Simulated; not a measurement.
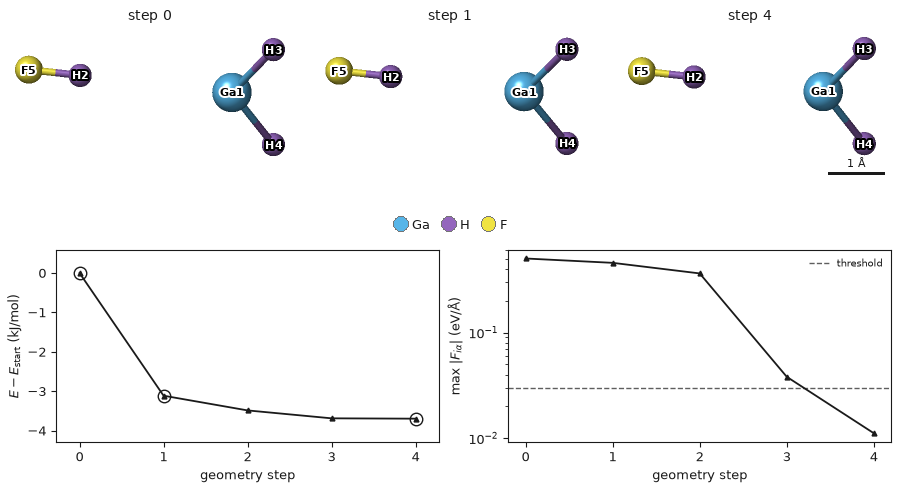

Frames of a relaxation of GaH$_{3}$F (multiplicity 2), marked on the history of the run. A ball-and-stick model, seen from a free direction.

The run was meant to prepare an end point of a later path (reaction) calculation, from a guessed geometry; whether the relaxed structure still is that end point isn't judged here.

Computed with UKS PBE-D4/def2-SVP. (collinear spin; force threshold 0.03 eV/Å; at most 50 steps)

> Describe the path.

H2 moves most after the best rigid fit: 0.25 Å. Largest moves by element: H 0.25 Å, F 0.24 Å, Ga 0.16 Å. Near-neighbour distances that change, for instance: Ga1–H2 2.766 → 2.353 Å, H2–F5 0.933 → 0.951 Å. Over 4 geometry steps the energy falls by 3.70 kJ/mol. Largest force component: 0.5 eV/Å at the start, 0.011 eV/Å at the end. From step 0 to 1: H2 moves most (0.19 Å), energy −3.11 kJ/mol. From step 1 to 4: H2 moves most (0.06 Å), energy −0.58 kJ/mol.

Limits of the set-up: the start holds two separate molecules, 2.8 Å apart at their closest, whose relative position is a soft coordinate.

Cost: the PBE-D4/def2-SVP relaxation behind this (5 atoms in its input) took 11 s of wall time on one thread of Arm Neoverse V1, with a peak memory of 0.12 GiB. The command was `dft run input.yaml --threads 1 --pin off --max-ram 2048MiB --backend cpu --events-out ev --progress --plain --runs-dir out`. The host was shared with other jobs. The program was a development build.
